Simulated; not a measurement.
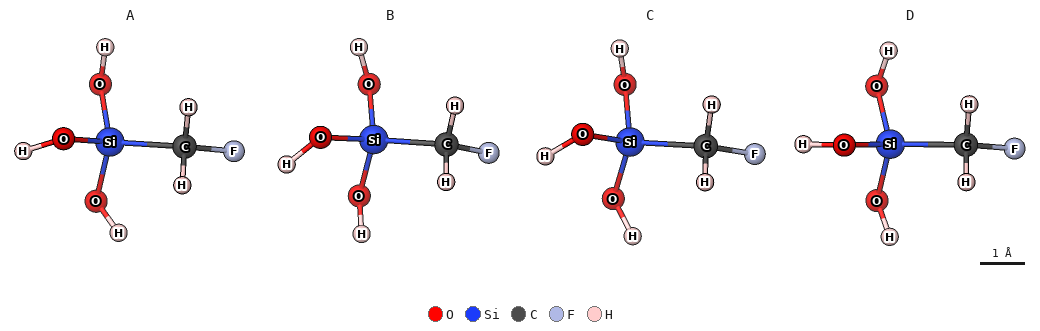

4 geometries from one relaxation of CH5FO3Si, in shuffled order. Style: ball-and-stick. Shown at a tilt.

The run was meant to prepare an end point of a later path (torsion) calculation, from a guessed geometry; whether the relaxed structure still is that end point isn't judged here.

Computed with RKS PBE-D4/STO-3G. (no spin polarisation; force threshold 0.015 eV/Å; at most 40 steps)

Order the frames from highest to lowest energy.

B, C, A, D. They are steps 0, 2, 3, 8, at +25.7 kcal/mol, +2.57 kcal/mol, +1.59 kcal/mol relative to the last. The atom that moves furthest after the best rigid fit is an H atom (0.47 Å). Largest moves by element: H 0.47 Å, O 0.33 Å, F 0.17 Å, Si 0.14 Å, C 0.02 Å. Some distances before and after: O–Si 1.630 → 1.729 Å, C–F 1.339 → 1.417 Å, C–Si 1.882 → 1.946 Å, C–H 1.071 → 1.126 Å. Among the angles between lasting bonds that change: Si–O–H 116.5° → 102.8°, Si–O–H 115.5° → 102.9°, O–Si–C 111.4° → 100.7°. Among other motions, groups turn about O–Si by about 45°, O–Si by about 30°. After 8 geometry steps the energy has fallen by 25.7 kcal/mol. Largest force component: 3.5 eV/Å at the start, 0.0096 eV/Å at the end.

Limits of the set-up: STO-3G is a minimal basis, so the numbers are rough.

Time and hardware: the PBE-D4/STO-3G relaxation behind this (11 atoms in its input) took 18 s on one thread of Intel Xeon 6975P-C (Granite Rapids), with a peak memory of 0.17 GiB. The command was `dft run input.yaml --threads 1 --pin off --max-ram 2048MiB --backend cpu --events-out ev --progress --plain --runs-dir out`. The host was shared with other jobs. The program was a development build.
